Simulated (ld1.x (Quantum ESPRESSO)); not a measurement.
# Zn: generating and testing a PAW potential

Aim: build the potential from the settings below, then test how well it stands in for the atom: other configurations, scattering, ghost states and the plane-wave cutoff that it needs.

Method: ld1.x (Quantum ESPRESSO) 7.5, PBEsol, scalar-relativistic.

## 1. The design

Typed settings, in words:

```json
{"element": "zinc (Zn, Z = 30)", "type": "PAW", "frozen core": "[Ar]", "valence charge": "12", "reference configuration": "3d10 4s2 4p0", "partial waves": "4s (bound): rcut 1.45, rcutus 1.95 bohr; 4s channel at 1.2 Ry: rcut 1.45, rcutus 1.95 bohr; 4p (bound, empty): rcut 2.15, rcutus 2.25 bohr; 4p channel at 0.25 Ry: rcut 2.15, rcutus 2.25 bohr; 3d (bound): rcut 0.90, rcutus 1.15 bohr; 3d channel at -0.4 Ry: rcut 0.90, rcutus 1.15 bohr", "local potential": "all-electron potential smoothed inside 1.15 bohr (lloc = -2)", "core correction": "Bessel-smoothed model core, default radius (core density twice the valence density)", "augmentation charge": "PSQ, inside the norm-conserving radii"}
```

The nodes and maxima of the atom's own shells, from an earlier all-electron run, set the scale for the radii.

All-electron outer shells of the reference configuration (PBEsol, scalar-relativistic, ld1.x):

| shell | level (eV) | outermost node (bohr) | outermost maximum (bohr) |
| --- | --- | --- | --- |
| 3s | -128.92 | 0.28 | 0.59 |
| 3p | -83.26 | 0.25 | 0.59 |
| 3d | -10.17 | – | 0.56 |
| 4s | -6.00 | 0.85 | 2.09 |
| 4p | -1.07 | 0.92 | 3.04 |

## 2. Generation

Zn.in reads:

```
 &input
   title='Zn', zed=30., rel=1, dft='PBESOL', iswitch=3,
   config='[Ar] 3d10 4s2 4p0',
   nld=3, rlderiv=2.45, eminld=-3.0, emaxld=5.0, deld=0.02
 /
 &inputp
   pseudotype=3, lpaw=.true., tm=.true., lloc=-2, rcloc=1.15,
   nlcc=.true., new_core_ps=.true.,
   which_augfun='PSQ', rmatch_augfun_nc=.true.,
   file_pseudopw='Zn.UPF', file_wfcaegen='ae.wfc', file_wfcncgen='nc.wfc', file_beta='beta', file_chi='chi', file_wfcusgen='us.wfc'
 /
6
4S  1  0   2.00   0.00  1.45  1.95  0.0
4S  1  0   0.00   1.20  1.45  1.95  0.0
4P  2  1   0.00   0.00  2.15  2.25  0.0
4P  2  1   0.00   0.25  2.15  2.25  0.0
3D  3  2  10.00   0.00  0.90  1.15  0.0
3D  3  2   0.00  -0.40  0.90  1.15  0.0
 &test
   configts(1)='3d10 4s2 4p0'
 /
```

The run is started by

```bash
$ ld1.x < Zn.in > Zn.out
```

Output in Zn.out (without the banner and most projector matrices):

```text
     Program LD1 v.7.5
     --------------------------- All-electron run ----------------------------

     Zn
     scalar relativistic calculation

     atomic number is 30.00
     dft =PBESOL   lsd =0 sic =0 latt =0  beta=0.20 tr2=1.0E-14
     Exchange-correlation= PBESOL
                           (   1   4  10   8   0   0   0)
     mesh =1201 r(mesh) =  99.36527 a.u. xmin = -7.00 dx = 0.01250
     1 Ry =  13.60569312 eV, c = 137.03599908

     n l     nl                  e(Ry)          e(Ha)          e(eV)
     1 0     1S 1( 2.00)      -699.5044      -349.7522     -9517.2419
     2 0     2S 1( 2.00)       -85.0583       -42.5292     -1157.2776
     2 1     2P 1( 6.00)       -73.7533       -36.8766     -1003.4647
     3 0     3S 1( 2.00)        -9.4756        -4.7378      -128.9227
     3 1     3P 1( 6.00)        -6.1192        -3.0596       -83.2557
     3 2     3D 1(10.00)        -0.7474        -0.3737       -10.1684
     4 0     4S 1( 2.00)        -0.4408        -0.2204        -5.9977
     4 1     4P 1( 0.00)        -0.0790        -0.0395        -1.0753

     final scf error:  5.9E-15 reached in  28 iterations

     Etot =   -3589.203378 Ry,   -1794.601689 Ha,  -48833.599715 eV

     Ekin =    3645.971382 Ry,    1822.985691 Ha,   49605.967760 eV
     Encl =   -8652.161112 Ry,   -4326.080556 Ha, -117718.648944 eV
     Eh   =    1557.122957 Ry,     778.561478 Ha,   21185.737103 eV
     Exc  =    -140.136604 Ry,     -70.068302 Ha,   -1906.655635 eV

     normalization and overlap integrals

     s(1S/1S) =  1.000000  <r> =   0.0503  <r2> =    0.0034  r(max) =   0.0329
     s(2S/2S) =  1.000000  <r> =   0.2264  <r2> =    0.0604  r(max) =   0.1894
     s(2P/2P) =  1.000000  <r> =   0.1984  <r2> =    0.0483  r(max) =   0.1513
     s(3S/3S) =  1.000000  <r> =   0.6815  <r2> =    0.5371  r(max) =   0.5908
     s(3P/3P) =  1.000000  <r> =   0.7137  <r2> =    0.6024  r(max) =   0.5908
     s(3D/3D) =  1.000000  <r> =   0.9119  <r2> =    1.1332  r(max) =   0.5620
     s(4S/4S) =  1.000000  <r> =   2.6422  <r2> =    8.2026  r(max) =   2.0882
     s(4P/4P) =  1.000000  <r> =   4.2950  <r2> =   22.8714  r(max) =   3.0383

     ------------------------ End of All-electron run ------------------------

     --------------------- Generating PAW atomic setup --------------------

      Generating local potential from pseudized AE potential:
      Matching radius rcloc =   1.1500
      Enforcing V''(0)=0 (lloc=-2)

      Local pseudo, rcloc= 1.160 Estimated cut-off energy=    23.72 Ry

      Computing core charge for nlcc:

       r > 0.33 : true rho core
      Core charge pseudized with two Bessel functions
      Integrated core pseudo-charge :  14.16
      Wfc-us  4S rcutus= 1.962  Estimated cut-off energy=    11.34 Ry
      Wfc-us  4S rcutus= 1.962  Estimated cut-off energy=    14.20 Ry
      Wfc-us  4P rcutus= 2.223  Estimated cut-off energy=    14.56 Ry
      Wfc-us  4P rcutus= 2.223  Estimated cut-off energy=    15.00 Ry
      Wfc-us  3D rcutus= 1.160  Estimated cut-off energy=    85.92 Ry
      Wfc-us  3D rcutus= 1.160  Estimated cut-off energy=    88.25 Ry

     Required augmentation: PSQ   radius:    2.250000

     Q pseudized with Bessel functions
     Expected ecutrho=     503.7908 due to l1=  2   l2=  2

     Estimated PAW energy = -240.925341 Ryd

     The PAW screened D coefficients
     0.85691     0.99353     0.00000     0.00000     0.00000     0.00000
     0.99353     1.15918     0.00000     0.00000     0.00000     0.00000
     0.00000     0.00000     0.13777     0.20327     0.00000     0.00000
     0.00000     0.00000     0.20327     0.30005     0.00000     0.00000
     0.00000     0.00000     0.00000     0.00000    -3.52506    -2.01861
     0.00000     0.00000     0.00000     0.00000    -2.01861    -1.15457

     The PAW descreened D coefficients (US)
     0.58506     0.62170     0.00000     0.00000     0.00000     0.00000
     0.62170     0.66195     0.00000     0.00000     0.00000     0.00000
     0.00000     0.00000     0.14347     0.18440     0.00000     0.00000
     0.00000     0.00000     0.18440     0.23595     0.00000     0.00000
     0.00000     0.00000     0.00000     0.00000     0.29152     0.24799
     0.00000     0.00000     0.00000     0.00000     0.24799     0.19125

     ------------------- End of pseudopotential generation -------------------

     [... the all-electron block is printed once more ...]


     Computing logarithmic derivative in   2.44140
     Computing logarithmic derivative in   2.44140
     Computing the partial wave expansion
     R is outside the sphere for l=    0 j= 0.00
     R is outside the sphere for l=    0 j= 0.00
     R is outside the sphere for l=    1 j= 0.00
     R is outside the sphere for l=    1 j= 0.00
     R is outside the sphere for l=    2 j= 0.00
     R is outside the sphere for l=    2 j= 0.00

     ---------------------- Testing the pseudopotential ----------------------

     Zn
     scalar relativistic calculation

     atomic number is 30.00   valence charge is 12.00
     dft = SLA  PW   PSX  PSC   lsd =0 sic =0 latt =0  beta=0.20 tr2=1.0E-14
     mesh =1201 r(mesh) =  99.36527 xmin = -7.00 dx = 0.01250

     n l     nl             e AE (Ry)        e PS (Ry)    De AE-PS (Ry)
     3 2     3D   1(10.00)       -0.74737       -0.74738        0.00002
     1 0     4S   1( 2.00)       -0.44082       -0.44082        0.00000
     2 1     4P   1( 0.00)       -0.07904       -0.07904        0.00000

     eps = 7.0E-15  iter =  4

     Etot =   -3589.203378 Ry,   -1794.601689 Ha,  -48833.599715 eV
     Etotps =  -240.925405 Ry,    -120.462702 Ha,   -3277.957123 eV

     Ekin =     226.613443 Ry,     113.306721 Ha,    3083.232961 eV
     Encl =    -450.374669 Ry,    -225.187334 Ha,   -6127.659536 eV
     Ehrt =     122.972399 Ry,      61.486199 Ha,    1673.124723 eV
     Ecxc =    -140.136578 Ry,     -70.068289 Ha,   -1906.655272 eV
     (Ecc =     -52.327632 Ry,     -26.163816 Ha,    -711.953706 eV)

     ---------------------- End of pseudopotential test ----------------------
```

It took 1.5 s on 1 thread of Neoverse-V2, shared host. This counts the later configuration tests of the new file too.

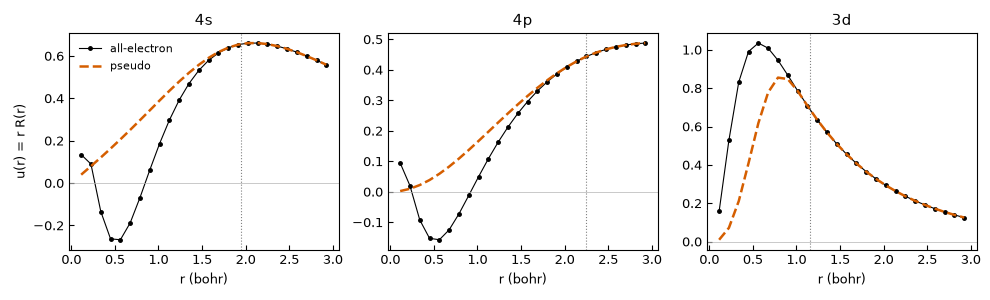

Bound waves of the atom and their pseudo partners (4s, 4p, 3d), with the matching radii dotted. The curves join 26 sampled radii, too few to resolve the innermost nodes.

## 3. Transferability test

Zn.test.in reads:

```
 &input
   title='Zn', zed=30., rel=1, dft='PBESOL', iswitch=2,
   config='[Ar] 3d10 4s2 4p0'
 /
 &test
   file_pseudo='Zn.UPF', nconf=8,
   configts(1)='3d10 4s2 4p0',
   configts(2)='3d10 4s1 4p0',
   configts(3)='3d10 4s0 4p0',
   configts(4)='3d9 4s0 4p0',
   configts(5)='3d10 4s0 4p1',
   configts(6)='3d10 4s1.5 4p0',
   configts(7)='3d9 4s2 4p0',
   configts(8)='3d8 4s0 4p0'
 /
```

The run is started by

```bash
$ ld1.x < Zn.test.in > Zn.test.out
```

Zn.test.out, the pseudopotential blocks, each with the warnings that came before it:

```text
     ---------------------- Testing the pseudopotential ----------------------

     Zn
     scalar relativistic calculation

     atomic number is 30.00   valence charge is 12.00
     dft =SLA  PW   PSX  PSC   lsd =0 sic =0 latt =0  beta=0.20 tr2=1.0E-14
     mesh =1201 r(mesh) =  99.36527 xmin = -7.00 dx = 0.01250

     n l     nl             e AE (Ry)        e PS (Ry)    De AE-PS (Ry)
     3 2     3D   1(10.00)       -0.74737       -0.74738        0.00002
     1 0     4S   1( 2.00)       -0.44082       -0.44082        0.00000
     2 1     4P   1( 0.00)       -0.07904       -0.07904        0.00000

     eps = 7.0E-15  iter =  4

     Etot =   -3589.203378 Ry,   -1794.601689 Ha,  -48833.599715 eV
     Etotps =  -240.925405 Ry,    -120.462702 Ha,   -3277.957123 eV

     Ekin =     226.613443 Ry,     113.306721 Ha,    3083.232961 eV
     Encl =    -450.374669 Ry,    -225.187334 Ha,   -6127.659535 eV
     Ehrt =     122.972399 Ry,      61.486199 Ha,    1673.124723 eV
     Ecxc =    -140.136578 Ry,     -70.068289 Ha,   -1906.655272 eV
     (Ecc =     -52.327632 Ry,     -26.163816 Ha,    -711.953706 eV)

     ---------------------- End of pseudopotential test ----------------------

     ---------------------- Testing the pseudopotential ----------------------

     Zn
     [...]
     n l     nl             e AE (Ry)        e PS (Ry)    De AE-PS (Ry)
     3 2     3D   1(10.00)       -1.45468       -1.45373       -0.00095
     1 0     4S   1( 1.00)       -1.02785       -1.02809        0.00024
     2 1     4P   1( 0.00)       -0.56657       -0.56679        0.00021

     eps = 3.6E-15  iter =  9

     Etot =   -3588.475779 Ry,   -1794.237890 Ha,  -48823.700231 eV
     Etotps =  -240.197623 Ry,    -120.098812 Ha,   -3268.055150 eV
     dEtot_ae =       0.727599 Ry
     dEtot_ps =       0.727782 Ry,   Delta E=      -0.000183 Ry

     [...]
     ---------------------- End of pseudopotential test ----------------------

     ---------------------- Testing the pseudopotential ----------------------

     Zn
     [...]
     n l     nl             e AE (Ry)        e PS (Ry)    De AE-PS (Ry)
     3 2     3D   1(10.00)       -2.26633       -2.26452       -0.00181
     1 0     4S   1( 0.00)       -1.67795       -1.67875        0.00080
     2 1     4P   1( 0.00)       -1.13417       -1.13499        0.00082

     eps = 3.8E-15  iter =  8

     Etot =   -3587.127202 Ry,   -1793.563601 Ha,  -48805.351898 eV
     Etotps =  -238.848418 Ry,    -119.424209 Ha,   -3249.698278 eV
     dEtot_ae =       2.076176 Ry
     dEtot_ps =       2.076987 Ry,   Delta E=      -0.000811 Ry

     [...]
     ---------------------- End of pseudopotential test ----------------------

     ---------------------- Testing the pseudopotential ----------------------

     Zn
     [...]
     n l     nl             e AE (Ry)        e PS (Ry)    De AE-PS (Ry)
     3 2     3D   1( 9.00)       -3.72556       -3.75437        0.02881  !
     1 0     4S   1( 0.00)       -2.59338       -2.59733        0.00395
     2 1     4P   1( 0.00)       -1.93722       -1.94044        0.00322

     eps = 2.8E-15  iter =  7

     Etot =   -3584.149866 Ry,   -1792.074933 Ha,  -48764.843178 eV
     Etotps =  -235.859978 Ry,    -117.929989 Ha,   -3209.038477 eV
     dEtot_ae =       5.053512 Ry
     dEtot_ps =       5.065427 Ry,   Delta E=      -0.011915 Ry

     [...]
     ---------------------- End of pseudopotential test ----------------------

     ---------------------- Testing the pseudopotential ----------------------

     Zn
     [...]
     n l     nl             e AE (Ry)        e PS (Ry)    De AE-PS (Ry)
     3 2     3D   1(10.00)       -1.58570       -1.58492       -0.00078
     1 0     4S   1( 0.00)       -1.10961       -1.10985        0.00023
     2 1     4P   1( 1.00)       -0.63646       -0.63674        0.00028

     eps = 2.7E-15  iter = 12

     Etot =   -3588.008485 Ry,   -1794.004242 Ha,  -48817.342364 eV
     Etotps =  -239.730311 Ry,    -119.865155 Ha,   -3261.697043 eV
     dEtot_ae =       1.194893 Ry
     dEtot_ps =       1.195094 Ry,   Delta E=      -0.000201 Ry

     [...]
     ---------------------- End of pseudopotential test ----------------------

     ---------------------- Testing the pseudopotential ----------------------

     Zn
     [...]
     n l     nl             e AE (Ry)        e PS (Ry)    De AE-PS (Ry)
     3 2     3D   1(10.00)       -1.08586       -1.08541       -0.00045
     1 0     4S   1( 1.50)       -0.72436       -0.72445        0.00009
     2 1     4P   1( 0.00)       -0.30877       -0.30884        0.00007

     eps = 3.7E-16  iter =  9

     Etot =   -3588.913068 Ry,   -1794.456534 Ha,  -48829.649846 eV
     Etotps =  -240.635042 Ry,    -120.317521 Ha,   -3274.006535 eV
     dEtot_ae =       0.290310 Ry
     dEtot_ps =       0.290363 Ry,   Delta E=      -0.000053 Ry

     [...]
     ---------------------- End of pseudopotential test ----------------------

     ---------------------- Testing the pseudopotential ----------------------

     Zn
     [...]
     n l     nl             e AE (Ry)        e PS (Ry)    De AE-PS (Ry)
     3 2     3D   1( 9.00)       -1.93657       -1.95582        0.01925  !
     1 0     4S   1( 2.00)       -1.17029       -1.17065        0.00036
     2 1     4P   1( 0.00)       -0.65881       -0.65857       -0.00023

     eps = 6.9E-15  iter = 13

     Etot =   -3587.885309 Ry,   -1793.942655 Ha,  -48815.666476 eV
     Etotps =  -239.599249 Ry,    -119.799625 Ha,   -3259.913860 eV
     dEtot_ae =       1.318069 Ry
     dEtot_ps =       1.326155 Ry,   Delta E=      -0.008087 Ry

     [...]
     ---------------------- End of pseudopotential test ----------------------

     Warning: n=3, l=2 expected 0 nodes, found 1
     ---------------------- Testing the pseudopotential ----------------------

     Zn
     [...]
     n l     nl             e AE (Ry)        e PS (Ry)    De AE-PS (Ry)
     3 2     3D   1( 8.00)       -5.38835       -5.48298        0.09463  !
     1 0     4S   1( 0.00)       -3.61692       -3.63719        0.02027  !
     2 1     4P   1( 0.00)       -2.85998       -2.88231        0.02232  !

     eps = 1.2E-15  iter =  7

     Etot =   -3579.609029 Ry,   -1789.804514 Ha,  -48703.061946 eV
     Etotps =  -231.260234 Ry,    -115.630117 Ha,   -3146.455782 eV
     dEtot_ae =       9.594349 Ry
     dEtot_ps =       9.665170 Ry,   Delta E=      -0.070821 Ry

     [...]
     ---------------------- End of pseudopotential test ----------------------
```

Excitation and ionisation energies from 3d10 4s2 4p0, with the error of the potential. A star marks tests that logged a warning.

```tsv
valence configuration	charge	ΔE all-electron (eV)	error AE − PS (meV)
3d10 4s1 4p0	+1	9.899	-2.5
3d10 4s0 4p0	+2	28.248	-11
3d9 4s0 4p0	+3	68.757	-162
3d10 4s0 4p1	+1	16.257	-2.7
3d10 4s1.5 4p0	+0.5	3.950	-0.7
3d9 4s2 4p0	+1	17.933	-110
3d8 4s0 4p0 *	+4	130.538	-964
```

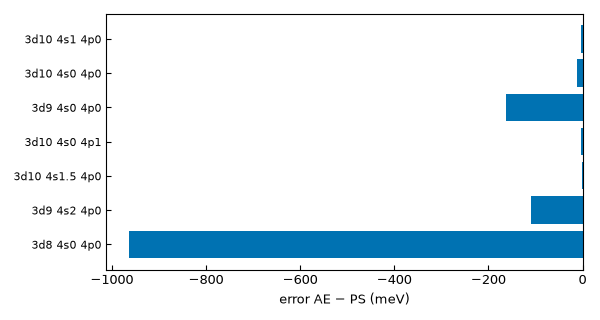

Error of the potential in each test configuration.

## 4. Scattering by logarithmic derivatives

Taken from the files of the generation run. The phase is arctan(r·u′/u) with u = r·R, unwrapped, with energies in Ry. A pole is an energy at which the radial function vanishes at the test radius. The pseudo phase is shifted by a multiple of π to meet the all-electron one at the reference energy. Levels narrower than the energy grid can be missing from the poles. The last column is the largest difference on the grid between −1 and +1 Ry.

```tsv
channel	radius (bohr)	reference (Ry)	poles AE	poles PS	window around the reference with phases within 0.05 rad (Ry)	largest difference near zero (rad)
s	2.44	-0.44	1.35	1.35, 4.89	below 4.1	0.000
p	2.44	-0.08	2.51	2.49	below 4.5	0.000
d	2.44	-0.75	-0.66, 4.60	-0.66, 4.59	the whole range	0.001
```

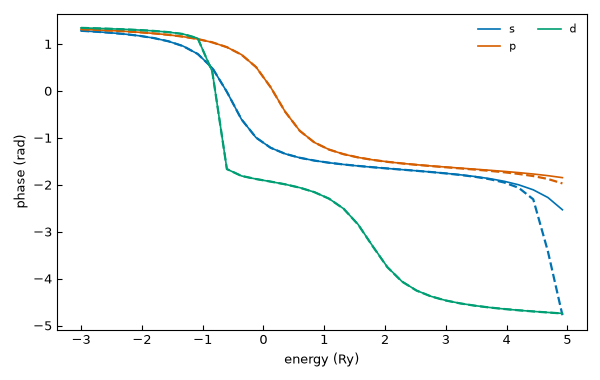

Phases by channel: all-electron solid, pseudo dashed.

## 5. Plane-wave convergence, by spherical Bessel functions

This step uses the generator's waves and projectors in a separate script. Basis: spherical Bessel functions vanishing at 20 bohr, q² up to the cutoff; potential fixed at the reference.

All-electron valence levels (Ry): 4s -0.4408, 4p -0.0790, 3d -0.7474. The lowest levels of each channel (Ry) by cutoff; the last column sums, over occupied levels, occupation times the distance from the level at 400 Ry. A positive value at high cutoff is not a bound level.

```tsv
cutoff (Ry)	s #1	p #1	d #1	f #1	Σ f·Δε (mRy)
8	-0.4399	-0.0790	0.0669	0.1149	8144.5
21	-0.4408	-0.0790	0.0667	0.1149	8140.5
45	-0.4408	-0.0790	-0.0716	0.1149	6757.6
70	-0.4408	-0.0790	-0.7418	0.1149	55.6
110	-0.4408	-0.0790	-0.7466	0.1149	7.8
120	-0.4408	-0.0790	-0.7470	0.1149	4.0
180	-0.4408	-0.0790	-0.7473	0.1149	0.7
230	-0.4408	-0.0790	-0.7474	0.1149	0.2
400	-0.4408	-0.0790	-0.7474	0.1149	0.0
```

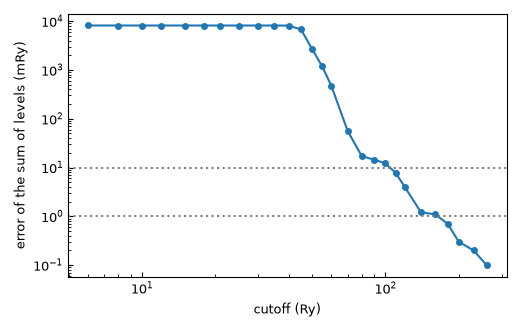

Occupation-weighted error of the valence levels against the cutoff; the dotted lines mark 10 and 1 mRy.

The sum stays within 10 mRy from 110 Ry and within 1 mRy from 180 Ry. The sum leaves out empty levels, which can need more. Ghost test: no level below the all-electron spectrum of its channel (s, p, d, f tested).

## 6. Outcome

```
                                                quantity                                                   value
               cutoffs for 10 and 1 mRy, occupied levels                                       110 Ry and 180 Ry
                                            bound ghosts                                              none found
                            largest test error (AE − PS)  -964 meV, for 3d8 4s0 4p0 (this test logged a warning)
largest phase difference near zero energy, channels read                                               0.001 rad
         lowest eigenvalue of the overlap (Bessel basis)                                               0.385 (s)
               density cutoff estimated by the generator                                                  504 Ry
```

What this shows: By total energies transferability is poor: the largest error is 964 meV on 130.5 eV, for 3d8 4s0 4p0. That test lies far up in energy; among those under 40 eV, nearer to bonding, the largest error is 110 meV. By its cutoff, 110 Ry for the looser tolerance, it is hard. The slowest occupied level is 3d: taken alone it needs 110 Ry to come within 1 mRy, against 8 Ry for 4s. It is free of bound ghosts as far as tested. Near zero energy the phases of the channels with partial waves agree within 0.001 rad. These are tests on the free atom; a crystal test is still owed.
